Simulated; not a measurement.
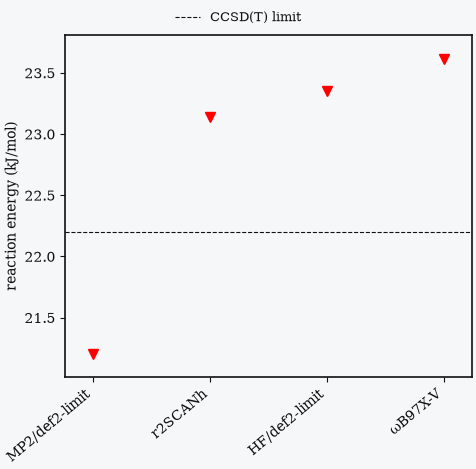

Electronic reaction energy of C₃H₉InO (CC[O][InH][CH3]) + CH₅N (CN) → C₂H₈InN (C[NH][InH][CH3]) + C₂H₆O (CCO) (SMILES in brackets) at several levels (functionals in def2-TZVPP unless a basis is named), isolated molecules at PBE0-D4 triple-zeta geometries, minima by their frequencies, no zero-point or thermal terms. The line is frozen-core CCSD(T) at the basis limit (MP2 extrapolated from triple and quadruple zeta, plus CCSD(T) less MP2 in a smaller set). No dispersion term is added to r2SCANh. Core potentials past Kr.

Q: What do zero-point energy and temperature add?

A: Zero-point change −0.8 kJ/mol; at 298.15 K and 1 bar the CCSD(T) limit plus thermal terms gives an enthalpy of reaction of 21.4 and a free energy of 19.8 kJ/mol (harmonic PBE0-D4 modes, ideal gas).

Q: Which level comes closest to the line (CCSD(T) limit), and which misses most?

A: Closest r2SCANh (23.1 kJ/mol), against 22.2 kJ/mol; farthest ωB97X-V (23.6 kJ/mol).

Note: outer-core shells are correlated without core-valence functions, which makes the correlated values less sure; spin-orbit coupling is left out, and with In it can shift these values; one conformer of each flexible molecule.
